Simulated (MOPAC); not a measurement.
**C5H8O (propargylethyl ether) at PM7-HH**

Aim: the vertical ionisation energy of C5H8O (propargylethyl ether) at PM7-HH, from 2 runs. 

The results are computed with MOPAC 23.2.5.

7 further runs of the same task are left out: 1 that didn't finish, 6 set aside as unsound or not needed.

**1. The system as given**

C5H8O: 14 atoms, total charge 0, spin state singlet. As SMILES, `C#CCOCC`. Geometry: optimised at PM7-HH. This is one conformer, not always the lowest.

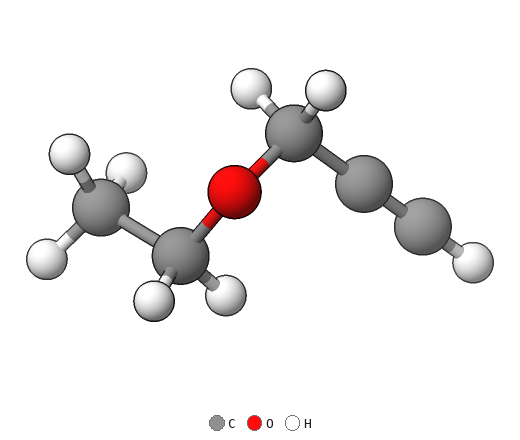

Viewed from a chosen angle; carbon grey, oxygen red, hydrogen white.

**2. The harmonic vibrations at PM7-HH**

Input file run.mop:

```
PM7-HH THERMO(200,600,200) FORCE SINGLET AUX(PRECISION=6) T=10M THREADS=1


C     -1.771140 1     1.492304 1     1.693259 1
C     -0.886823 1     0.682293 1     1.531111 1
C      0.169291 1    -0.278528 1     1.339725 1
O      1.144689 1     0.156009 1     0.408742 1
C      0.687354 1     0.368126 1    -0.915118 1
C      0.421988 1    -0.951792 1    -1.637770 1
H     -2.522269 1     2.180022 1     1.834673 1
H     -0.234440 1    -1.271941 1     1.019992 1
H      0.798005 1    -0.381913 1     2.266617 1
H      1.572381 1     0.895520 1    -1.346684 1
H     -0.210584 1     1.022695 1    -0.908123 1
H     -0.556133 1    -1.381246 1    -1.331736 1
H      1.230304 1    -1.677517 1    -1.387887 1
H      0.411397 1    -0.785331 1    -2.737585 1
```

The run is started by

```bash
$ mopac run.mop
```

run.out:

```text
MOPAC v23.2.5
PM7-HH CALCULATION RESULTS
[...]
           Empirical Formula: C5 H8 O  =    14 atoms
      MOLECULAR POINT GROUP   :   C1
[...]
 DIPOLE           X         Y         Z       TOTAL
 POINT-CHG.    -0.147    -1.393    -0.290     1.430
 HYBRID        -0.057     0.032     0.005     0.066
 SUM           -0.204    -1.361    -0.286     1.405
          GRADIENT NORM =   0.00760
[...]
          ZERO POINT ENERGY      69.456 KCAL/MOL
[...]
 FREQUENCY            33.66         C  5 -- C  6         +21.7% (999.0%)      0.0%
[...]
 FREQUENCY           115.20         C  6 -- H 13         +16.2% (397.1%)      5.2%
[...]
 FREQUENCY          2740.95         C  3 -- H  9         +50.6% ( 69.0%)     97.8%
[...]
 FREQUENCY          2749.92         C  5 -- H 10         +51.9% ( 69.9%)     97.9%
[...]
 FREQUENCY          2854.58         C  6 -- H 12         +33.7% ( 54.3%)     97.9%
[...]
 FREQUENCY          2860.98         C  1 -- H  7         +91.3% ( 98.4%)    100.0%
[...]
   TEMP. (K)   PARTITION FUNCTION   H.O.F.    ENTHALPY  HEAT CAPACITY ENTROPY
                                   KCAL/MOL   CAL/MOLE    CAL/K/MOL  CAL/K/MOL
 298.00  VIB.     0.8049D+02                  2685.6162    18.0185    17.7324
         ROT.     0.1612D+06                   888.2803     2.9808    26.8086
         INT.     0.1298D+08                  3573.8965    20.9993    44.5410
         TRA.     0.7459D+27                  1480.4672     4.9680    39.2002
         TOT.                       15.082    5054.3636    25.9673    83.7412
 200.00  VIB.     0.1795D+02                  1232.5397    11.8478    11.9011
         ROT.     0.8865D+05                   596.1613     2.9808    25.6199
[...]
           FORCE CONSTANT IN CARTESIAN COORDINATES (Millidynes/A)
    ATOM   CHEMICAL       X               Y               Z
   NUMBER   SYMBOL  FORCE CONSTANT  FORCE CONSTANT  FORCE CONSTANT
      1       C       20.201181        1.186237        1.210605
      2       C       22.912084        1.640348        1.702612
      3       C        8.518922        6.496314        6.817296
      4       O        2.541733        3.920686        8.182868
      5       C        6.761003        7.054702        7.103194
      6       C        6.384884        6.759486        6.432435
      7       H        4.423265        0.364623        0.375305
      8       H        1.272698        3.521220        0.770656
      9       H        1.224183        1.724199        2.576133
     10       H        1.008283        2.502876        2.110284
[...]
 * JOB ENDED NORMALLY *
[...]
```

Run time: 0.36 s. Hardware: 1 thread of Intel Xeon Platinum 8259CL at 2.50GHz (Skylake/Cascade Lake), shared host.

**3. The doublet cation: a single-point energy at PM7-HH**

Input file job.mop:

```
PM7-HH 1SCF CHARGE=1 DOUBLET DISP THREADS=1 AUX(PRECISION=6)
C5H8O

C     -1.771140 1     1.492304 1     1.693259 1
C     -0.886823 1     0.682293 1     1.531111 1
C      0.169291 1    -0.278528 1     1.339725 1
O      1.144689 1     0.156009 1     0.408742 1
C      0.687354 1     0.368126 1    -0.915118 1
C      0.421988 1    -0.951792 1    -1.637770 1
H     -2.522269 1     2.180022 1     1.834673 1
H     -0.234440 1    -1.271941 1     1.019992 1
H      0.798005 1    -0.381913 1     2.266617 1
H      1.572381 1     0.895520 1    -1.346684 1
H     -0.210584 1     1.022695 1    -0.908123 1
H     -0.556133 1    -1.381246 1    -1.331736 1
H      1.230304 1    -1.677517 1    -1.387887 1
H      0.411397 1    -0.785331 1    -2.737585 1
```

The run is started by

```bash
$ mopac job.mop
```

job.out:

```text
MOPAC v23.2.5
PM7-HH CALCULATION RESULTS
[...]
           Empirical Formula: C5 H8 O  =    14 atoms
      MOLECULAR POINT GROUP   :   C1
[...]
     SCF FIELD WAS ACHIEVED
[...]
     *    WARNING - An energy term is incorrect or missing!
     *    FINAL HEAT OF FORMATION     =    233.57949 KCAL/MOL
     *    SUM OF CONTRIBUTIONS TO HoF =    221.57949 KCAL/MOL
     *                     DIFFERENCE =     12.00000 KCAL/MOL
          TOTAL ENERGY            =      -1006.35733 EV
          ELECTRONIC ENERGY       =      -3925.12174 EV
          CORE-CORE REPULSION     =       2918.76441 EV
          COSMO AREA              =        136.05 SQUARE ANGSTROMS
          COSMO VOLUME            =        124.79 CUBIC ANGSTROMS
          IONIZATION POTENTIAL    =         15.862280 EV
          ALPHA SOMO LUMO (EV)    =        -15.887 -5.594
          BETA  SOMO LUMO (EV)    =        -15.862 -8.730
          NO. OF ALPHA ELECTRONS  =         17
          NO. OF BETA  ELECTRONS  =         16
[...]
                             CARTESIAN COORDINATES
   1    C       -1.771140000     1.492304000     1.693259000
   2    C       -0.886823000     0.682293000     1.531111000
   3    C        0.169291000    -0.278528000     1.339725000
   4    O        1.144689000     0.156009000     0.408742000
   5    C        0.687354000     0.368126000    -0.915118000
   6    C        0.421988000    -0.951792000    -1.637770000
   7    H       -2.522269000     2.180022000     1.834673000
   8    H       -0.234440000    -1.271941000     1.019992000
   9    H        0.798005000    -0.381913000     2.266617000
  10    H        1.572381000     0.895520000    -1.346684000
  11    H       -0.210584000     1.022695000    -0.908123000
  12    H       -0.556133000    -1.381246000    -1.331736000
  13    H        1.230304000    -1.677517000    -1.387887000
[...]
              NET ATOMIC CHARGES AND DIPOLE CONTRIBUTIONS
  ATOM NO.   TYPE          CHARGE      No. of ELECS.   s-Pop       p-Pop
    1          C           0.063561        3.9364     1.16267     2.77377
    2          C          -0.263172        4.2632     1.06901     3.19417
    3          C          -0.138384        4.1384     1.09792     3.04046
    4          O           0.279353        5.7206     1.90476     3.81589
    5          C          -0.201450        4.2015     1.12777     3.07368
    6          C          -0.421275        4.4213     1.07140     3.34987
    7          H           0.219384        0.7806     0.78062
    8          H           0.233855        0.7661     0.76615
    9          H           0.225594        0.7744     0.77441
   10          H           0.209346        0.7907     0.79065
   11          H           0.214666        0.7853     0.78533
   12          H           0.179542        0.8205     0.82046
[...]
 DIPOLE           X         Y         Z       TOTAL
 POINT-CHG.     0.701    -0.484    -1.115     1.404
 HYBRID         0.207     0.070     0.158     0.270
 SUM            0.908    -0.414    -0.957     1.383
[...]
                    (S**2)  =    0.759533
[...]
 * JOB ENDED NORMALLY *
[...]
```

It took 0.06 s on 1 thread of Intel Xeon Platinum 8259CL at 2.50GHz (Skylake/Cascade Lake), shared host.

**4. Outcome**

Level: PM7-HH.

```
                                          quantity           value
                  run 2, PM7-HH: heat of formation   15.1 kcal/mol
         run 2, PM7-HH: lowest harmonic wavenumber         34 cm⁻¹
        run 2, PM7-HH: highest harmonic wavenumber       2861 cm⁻¹
                  run 2, PM7-HH: zero-point energy    290.6 kJ/mol
                      doublet cation: total energy    -36.98295 Eh
        doublet cation: HOMO energy (over α and β)       -15.86 eV
        doublet cation: LUMO energy (over α and β)        -8.73 eV
                 doublet cation: dispersion energy    -3.62 kJ/mol
                 doublet cation: heat of formation  233.6 kcal/mol
                              doublet cation: ⟨S²⟩           0.760
vertical ionisation energy (to the doublet cation)        9.475 eV
```

**Reading.** Removing an electron at fixed nuclei costs 9.47 eV (218 kcal/mol). All 36 modes (run 2, PM7-HH) are real, so the shape is a minimum at this level.
